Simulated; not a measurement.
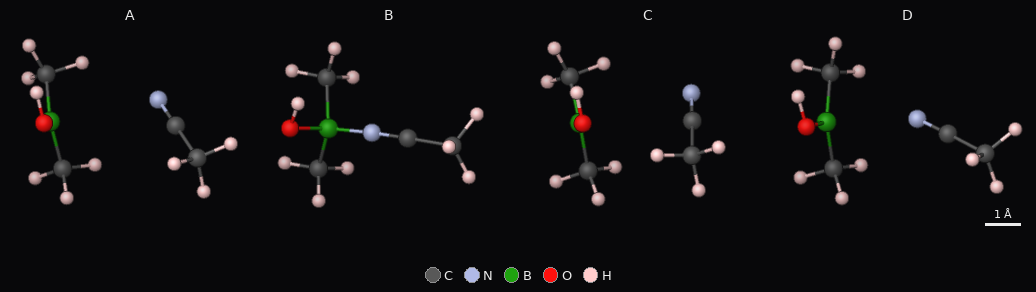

4 geometries from one relaxation of C$_{4}$H$_{10}$BNO (coarse preliminary run), in shuffled order. A ball-and-stick model, seen at a tilt.

The start comes from a force field.

Computed with an electronic-structure code, RKS PBE-D4/def2-SVP. Settings: force threshold 0.03 eV/Å; at most 200 steps.

Order the frames from highest to lowest energy.

B, D, A, C. They are steps 0, 19, 35, 47, at +1.212 eV, +0.161 eV, +0.093 eV relative to the last. The largest move after the best rigid fit is that of the N atom, 2.27 Å. Largest moves by element: N 2.27 Å, H 1.70 Å, C 1.07 Å, O 1.06 Å, B 0.27 Å. Among the contacts that change: B–N 1.402 → 3.346 Å, B–O 1.487 → 1.380 Å, B–C 1.677 → 1.581 Å, C–H 1.189 → 1.108 Å. Bonds break, among them: B–N (1.40 → 3.35 Å). Bond angles that change, for instance: C–B–C 107.2° → 122.5°, C–B–O 107.6° → 121.0°, C–B–O 108.6° → 116.5°. Over 42 accepted moves (47 points after the start) the energy falls by 1.212 eV. The largest force component goes from 4.6 to 0.012 eV/Å. The line search rejected the trial steps at points 6, 11, 14, 27, 32 of the run, counted from 0. The run took 97 s on 4 threads of Arm Neoverse V2, with other jobs on the host.
